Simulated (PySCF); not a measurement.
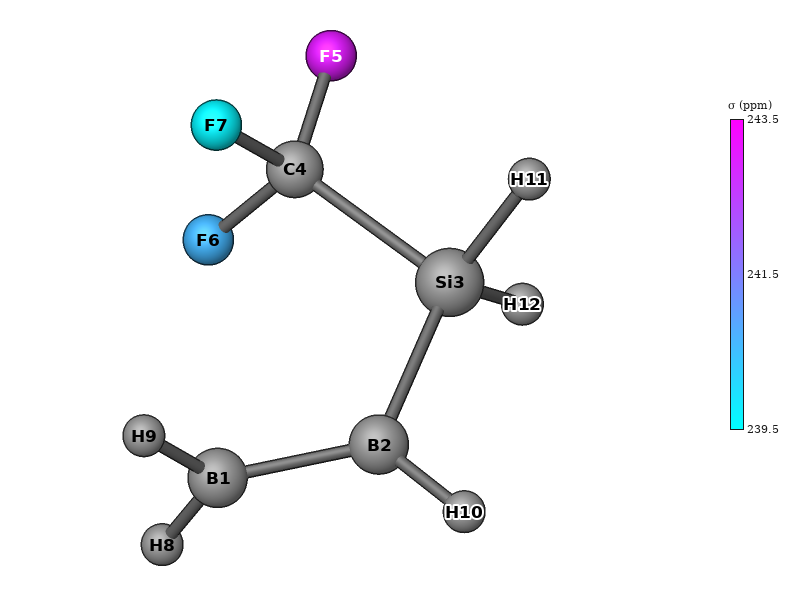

Atoms are coloured by their isotropic NMR shieldings (F only, the others grey). The geometry was computed by an optimisation with GFN2-xTB. No frequency run is at hand to confirm it as a minimum. Properties computed with GIAO PBE0/pcSseg-1 NMR shielding, non-relativistic, gas phase (PySCF 2.14.0).

List the isotropic NMR shieldings of the F atoms.

```csv
atom,σ (ppm)
F5,243.0
F6,240.6
F7,239.6
```

The geometry is semi-empirical. Around B, Si such bond lengths and angles can be off by a tenth of an ångström or more and by several degrees, and values that hang on the shape move with them.

The PBE0/pcSseg-1 NMR shielding run behind this (12 atoms in its input) took 37 s on one thread of Arm Neoverse N1, with a peak memory of 0.71 GiB. The host was shared, so the time is rough.
